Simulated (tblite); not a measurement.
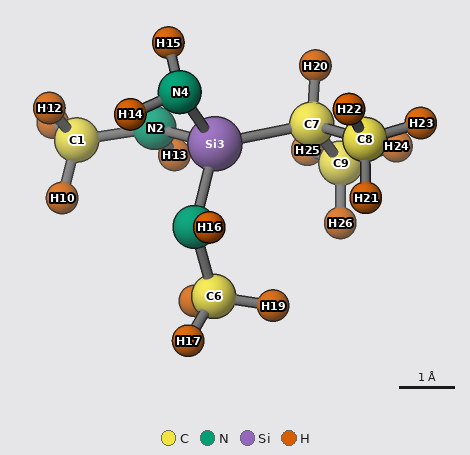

*The starting structure (ball-and-stick view, seen at a tilt; atoms are numbered from 1 in the order of the input).*

Bond lengths as drawn: C–C 1.54 to 1.55 Å, C–H 1.09 to 1.10 Å, C–N 1.44 to 1.45 Å, C–Si 1.85 Å, H–N 1.01 to 1.02 Å and N–Si 1.67 to 1.69 Å.

**C$_{5}$H$_{17}$N$_{3}$Si: geometry relaxation**

C$_{5}$H$_{17}$N$_{3}$Si, SMILES CN[Si](N)(NC)C(C)C, computed with GFN2-xTB geometry optimisation, gas phase (tblite 0.8.0).

### Input
```
{"job": {"xc": "GFN2-xTB", "basis": "xTB", "kind": "relax"}, "charge": 0, "multiplicity": 1}
C     -2.778000     0.611500    -1.087300
N     -1.361500     0.380800    -1.223500
Si    -0.168000     0.606200    -0.049800
N     -0.390700     2.225700     0.336400
N     -0.769500    -0.098500     1.343900
C     -0.802400    -1.512500     1.652100
C      1.555000     0.167400    -0.563400
C      2.611300     0.388400     0.544500
C      1.715100    -1.262600    -1.115300
H     -3.245500    -0.036700    -0.326600
H     -3.279800     0.403000    -2.044700
H     -3.010300     1.654100    -0.833100
H     -1.246700    -0.568700    -1.556600
H     -1.315200     2.286500     0.745100
H     -0.452200     2.739600    -0.528500
H     -0.357700     0.407100     2.130700
H     -1.341000    -1.663000     2.595200
H     -1.313600    -2.096100     0.880000
H      0.211100    -1.913600     1.791400
H      1.822000     0.847000    -1.374100
H      2.433000    -0.271500     1.402200
H      2.591800     1.419100     0.908300
H      3.619100     0.192500     0.171600
H      2.727400    -1.433200    -1.471000
H      1.041500    -1.429700    -1.962600
H      1.483800    -2.020300    -0.351400
```

The first line tells a small driver script what to run in tblite; the rest is the geometry in Å.

Machine: 1 CPU thread, shared host.

Launched with:
```bash
OMP_NUM_THREADS=1 python <driver script> task.json out
```

### The program's output
```
step      E/eV     max force
  0    -812.98456    2.672
  1    -813.19915    1.337
  2    -813.30283    0.940
  3    -813.40408    0.821
  4    -813.49295    0.824
  5    -813.56778    0.687
  6    -813.61780    0.495
  7    -813.65370    0.307
  8    -813.67482    0.313
  9    -813.68835    0.224
 10    -813.69777    0.198
 11    -813.70586    0.266
 12    -813.71434    0.327
 13    -813.72219    0.241
 14    -813.72904    0.188
 15    -813.73506    0.160
 16    -813.74050    0.200
 17    -813.74501    0.167
 18    -813.74851    0.129
 19    -813.75183    0.146
 20    -813.75568    0.150
 21    -813.75979    0.165
 22    -813.76373    0.125
 23    -813.76737    0.106
 24    -813.77056    0.115
 25    -813.77299    0.116
 26    -813.77458    0.079
 27    -813.77573    0.085
 28    -813.77694    0.066
 29    -813.77838    0.080
 30    -813.77990    0.098
 31    -813.78122    0.085
 32    -813.78224    0.066
 33    -813.78303    0.065
 34    -813.78371    0.055
 35    -813.78430    0.061
 36    -813.78480    0.048
 37    -813.78522    0.046
 38    -813.78557    0.040
 39    -813.78557    0.040
 40    -813.78573    0.032
 41    -813.78603    0.028
 42    -813.78614    0.028
 43    -813.78654    0.035
 44    -813.78677    0.033
 45    -813.78700    0.028
 46    -813.78721    0.033
 47    -813.78748    0.030
 48    -813.78775    0.033
 49    -813.78800    0.034
 50    -813.78821    0.034
 51    -813.78843    0.034
 52    -813.78865    0.033
 53    -813.78886    0.029
 54    -813.78907    0.033
 55    -813.78932    0.045
 56    -813.78963    0.040
 57    -813.78993    0.034
 58    -813.79021    0.032
 59    -813.79045    0.044
 60    -813.79072    0.054
 61    -813.79100    0.044
 62    -813.79123    0.024
 63    -813.79140    0.025
 64    -813.79153    0.029
 65    -813.79167    0.031
 66    -813.79180    0.020
 67    -813.79191    0.019
 68    -813.79201    0.021
 69    -813.79213    0.032
 70    -813.79227    0.032
 71    -813.79240    0.024
 72    -813.79251    0.020
 73    -813.79259    0.019
 74    -813.79266    0.022
 75    -813.79272    0.018
 76    -813.79277    0.016
 77    -813.79281    0.014
 78    -813.79284    0.014
 79    -813.79287    0.013
 80    -813.79290    0.012
 81    -813.79293    0.014
 82    -813.79296    0.016
 83    -813.79301    0.017
 84    -813.79305    0.014
 85    -813.79308    0.009
 86    -813.79310    0.012
 87    -813.79312    0.013
 88    -813.79316    0.016
 89    -813.79321    0.020
 90    -813.79328    0.020
 91    -813.79334    0.019
 92    -813.79340    0.020
 93    -813.79346    0.022
 94    -813.79351    0.017
 95    -813.79355    0.014
 96    -813.79357    0.013
 97    -813.79360    0.015
 98    -813.79363    0.015
 99    -813.79366    0.014
100    -813.79369    0.009
101    -813.79371    0.011
102    -813.79374    0.012
103    -813.79377    0.016
104    -813.79381    0.013
105    -813.79384    0.013
106    -813.79388    0.019
107    -813.79394    0.021
108    -813.79401    0.023
109    -813.79407    0.018
110    -813.79410    0.012
111    -813.79413    0.011
112    -813.79416    0.013
113    -813.79420    0.018
114    -813.79425    0.020
115    -813.79431    0.019
116    -813.79437    0.015
117    -813.79443    0.017
118    -813.79450    0.017
119    -813.79456    0.015
120    -813.79459    0.014
121    -813.79462    0.011
122    -813.79465    0.010
123    -813.79467    0.009
124    -813.79469    0.008
125    -813.79470    0.009
126    -813.79471    0.007
127    -813.79472    0.008
128    -813.79474    0.009
129    -813.79475    0.009
130    -813.79477    0.008
131    -813.79478    0.006
132    -813.79479    0.007
133    -813.79480    0.006
134    -813.79481    0.007
135    -813.79483    0.006
136    -813.79484    0.007
137    -813.79485    0.006
138    -813.79486    0.007
139    -813.79487    0.007
140    -813.79489    0.007
141    -813.79490    0.007
142    -813.79491    0.007
143    -813.79493    0.008
144    -813.79494    0.008
145    -813.79496    0.008
146    -813.79497    0.009
147    -813.79499    0.006
148    -813.79500    0.005
149    -813.79501    0.007
150    -813.79502    0.007
151    -813.79502    0.006
152    -813.79503    0.005
153    -813.79504    0.004
154    -813.79504    0.004
```

### Trajectory as extended XYZ (Å, eV, eV/Å), 4 of the 12 frames kept, from step=0 to step=154
```
26
Properties=species:S:1:pos:R:3:forces:R:3 step=0 energy=-812.98456
C    -2.7780    0.6115   -1.0873   -0.6220   0.0460  -0.0240
N    -1.3615    0.3808   -1.2235   -0.6960  -1.4160  -1.8610
Si   -0.1680    0.6062   -0.0498    0.2940  -0.4670  -0.4520
N    -0.3907    2.2257    0.3364   -0.2530   2.2190   0.3980
N    -0.7695   -0.0985    1.3439   -0.1910  -0.8750   2.5170
C    -0.8024   -1.5125    1.6521    0.1160  -0.1710   0.4040
C     1.5550    0.1674   -0.5634    1.6420  -0.4700  -0.4130
C     2.6113    0.3884    0.5445   -0.3330   0.0640   0.0800
C     1.7151   -1.2626   -1.1153   -0.4680  -0.0200   0.0950
H    -3.2455   -0.0367   -0.3266    0.1380   0.1970  -0.0620
H    -3.2798    0.4030   -2.0447    0.1910   0.0470   0.1720
H    -3.0103    1.6541   -0.8331    0.3590  -0.2530   0.0340
H    -1.2467   -0.5687   -1.5566   -0.2550  -0.0020  -0.5620
H    -1.3152    2.2865    0.7451    0.1300   0.4020   0.2380
H    -0.4522    2.7396   -0.5285    0.1870   0.5100   0.0710
H    -0.3577    0.4071    2.1307   -0.3940  -0.3370   0.1000
H    -1.3410   -1.6630    2.5952   -0.0090  -0.0030  -0.1340
H    -1.3136   -2.0961    0.8800    0.1530   0.3410  -0.0130
H     0.2111   -1.9136    1.7914   -0.1240  -0.1520  -0.0830
H     1.8220    0.8470   -1.3741    0.1490   0.0260  -0.1490
H     2.4330   -0.2715    1.4022   -0.0050   0.1190  -0.2500
H     2.5918    1.4191    0.9083   -0.1210  -0.1660  -0.0980
H     3.6191    0.1925    0.1716   -0.1600  -0.0530  -0.0340
H     2.7274   -1.4332   -1.4710    0.0920   0.0240   0.0680
H     1.0415   -1.4297   -1.9626    0.0780   0.0660   0.1770
H     1.4838   -2.0203   -0.3514    0.1020   0.3250  -0.2170
26
Properties=species:S:1:pos:R:3:forces:R:3 step=56 energy=-813.78963
C    -2.7720    0.4748   -1.1706    0.0140   0.0060   0.0070
N    -1.3713    0.1221   -1.2335   -0.0080  -0.0060  -0.0090
Si   -0.2537    0.5931    0.0044   -0.0400   0.0000  -0.0060
N    -0.3017    2.2828    0.3804   -0.0060   0.0120  -0.0160
N    -0.6707   -0.1113    1.5342    0.0160  -0.0010   0.0140
C    -0.7988   -1.5345    1.7415   -0.0130   0.0000  -0.0060
C     1.5073    0.2089   -0.6321   -0.0120   0.0020   0.0000
C     2.5193    0.4386    0.4858    0.0060   0.0080   0.0100
C     1.6530   -1.2153   -1.1592   -0.0050  -0.0150  -0.0080
H    -3.3390   -0.1395   -0.4606    0.0240  -0.0020  -0.0260
H    -3.2285    0.3787   -2.1584    0.0190   0.0090   0.0310
H    -2.8472    1.5116   -0.8496   -0.0170  -0.0090  -0.0040
H    -1.2426   -0.7756   -1.6742    0.0120   0.0080   0.0210
H    -1.1194    2.6231    0.8597    0.0010  -0.0190   0.0000
H    -0.0688    2.9161   -0.3660    0.0190   0.0100   0.0000
H    -0.3021    0.3503    2.3523   -0.0040  -0.0100   0.0130
H    -1.4580   -1.7332    2.5899    0.0080  -0.0010   0.0090
H    -1.2411   -1.9780    0.8519   -0.0030  -0.0110  -0.0060
H     0.1617   -2.0317    1.9283   -0.0200   0.0060   0.0150
H     1.7539    0.8926   -1.4487    0.0210  -0.0020  -0.0110
H     2.3337   -0.2465    1.3100   -0.0010  -0.0070   0.0070
H     2.4469    1.4531    0.8664   -0.0120   0.0220  -0.0020
H     3.5364    0.2716    0.1318    0.0130   0.0060  -0.0080
H     2.6813   -1.4094   -1.4645    0.0080   0.0030  -0.0100
H     1.0090   -1.3838   -2.0184   -0.0150   0.0060  -0.0170
H     1.3914   -1.9360   -0.3876   -0.0040  -0.0150   0.0040
26
Properties=species:S:1:pos:R:3:forces:R:3 step=98 energy=-813.79363
C    -2.7657    0.4390   -1.1652    0.0020  -0.0010   0.0030
N    -1.3588    0.1160   -1.2210   -0.0070  -0.0020   0.0050
Si   -0.2464    0.5905    0.0181    0.0000  -0.0020  -0.0150
N    -0.2837    2.2790    0.3976    0.0000  -0.0020   0.0010
N    -0.6558   -0.1139    1.5486    0.0010   0.0100  -0.0020
C    -0.8560   -1.5268    1.7654    0.0000   0.0000  -0.0020
C     1.5087    0.2167   -0.6422    0.0010  -0.0060   0.0000
C     2.5341    0.4567    0.4616    0.0000   0.0010   0.0000
C     1.6546   -1.2053   -1.1767   -0.0010  -0.0020   0.0010
H    -3.3364   -0.2444   -0.5261    0.0050  -0.0040  -0.0010
H    -3.1951    0.4170   -2.1692    0.0000  -0.0010   0.0050
H    -2.8741    1.4431   -0.7622    0.0060  -0.0010   0.0010
H    -1.2089   -0.7729   -1.6723    0.0010   0.0100  -0.0020
H    -1.1239    2.6387    0.8192   -0.0060   0.0010   0.0020
H     0.0325    2.9148   -0.3152   -0.0040   0.0000  -0.0020
H    -0.2777    0.3368    2.3680   -0.0020   0.0000   0.0070
H    -1.5503   -1.6857    2.5942   -0.0070  -0.0010   0.0060
H    -1.2857   -1.9653    0.8675   -0.0080   0.0050  -0.0100
H     0.0741   -2.0614    1.9937    0.0100  -0.0060   0.0010
H     1.7406    0.9021   -1.4626    0.0030  -0.0050   0.0040
H     2.3729   -0.2375    1.2838    0.0030   0.0000   0.0000
H     2.4459    1.4676    0.8495    0.0010   0.0040  -0.0010
H     3.5491    0.3129    0.0911    0.0020   0.0000   0.0000
H     2.6802   -1.3934   -1.4958   -0.0040  -0.0010   0.0010
H     1.0012   -1.3701   -2.0303    0.0030   0.0020   0.0000
H     1.4032   -1.9315   -0.4062    0.0030  -0.0020  -0.0010
26
Properties=species:S:1:pos:R:3:forces:R:3 step=154 energy=-813.79504
C    -2.7665    0.3945   -1.1198   -0.0040   0.0010   0.0000
N    -1.3495    0.1380   -1.2261    0.0000   0.0010  -0.0010
Si   -0.2304    0.6020    0.0096    0.0010  -0.0010   0.0030
N    -0.2603    2.2892    0.3965    0.0010   0.0010   0.0010
N    -0.6506   -0.1050    1.5354    0.0010  -0.0030   0.0000
C    -0.9173   -1.5098    1.7326    0.0010  -0.0010   0.0000
C     1.5230    0.2167   -0.6487    0.0010   0.0000   0.0000
C     2.5515    0.4784    0.4474   -0.0010  -0.0010   0.0000
C     1.6675   -1.2154   -1.1565    0.0010  -0.0010   0.0010
H    -3.2920   -0.3550   -0.5171    0.0000  -0.0010   0.0030
H    -3.2195    0.4204   -2.1132    0.0000   0.0020  -0.0020
H    -2.9073    1.3629   -0.6464    0.0000   0.0020   0.0000
H    -1.1705   -0.7131   -1.7351    0.0030  -0.0020  -0.0010
H    -1.0939    2.6481    0.8320   -0.0020   0.0000   0.0000
H     0.0459    2.9284   -0.3176    0.0020   0.0010  -0.0010
H    -0.2503    0.3174    2.3592   -0.0030   0.0000   0.0010
H    -1.6185   -1.6479    2.5599    0.0020   0.0010  -0.0030
H    -1.3678   -1.9124    0.8279    0.0000  -0.0020   0.0020
H    -0.0135   -2.0920    1.9518   -0.0010   0.0010  -0.0010
H     1.7531    0.8865   -1.4822   -0.0010   0.0000  -0.0010
H     2.3956   -0.2020    1.2820   -0.0010   0.0000   0.0010
H     2.4617    1.4957    0.8182    0.0000   0.0000  -0.0030
H     3.5658    0.3312    0.0760   -0.0020   0.0000  -0.0010
H     2.6935   -1.4115   -1.4691    0.0020   0.0020   0.0000
H     1.0168   -1.3952   -2.0093   -0.0010   0.0000   0.0010
H     1.4126   -1.9273   -0.3741    0.0000  -0.0010   0.0030
```

### Summary

| quantity | value |
| --- | --- |
| outcome | converged |
| total energy | −813.7950 eV |
| wall time | 1.3 s |
| peak memory | 0.22 GiB |

Hardware used: one thread of Arm Neoverse V2. The machine was shared with other jobs.
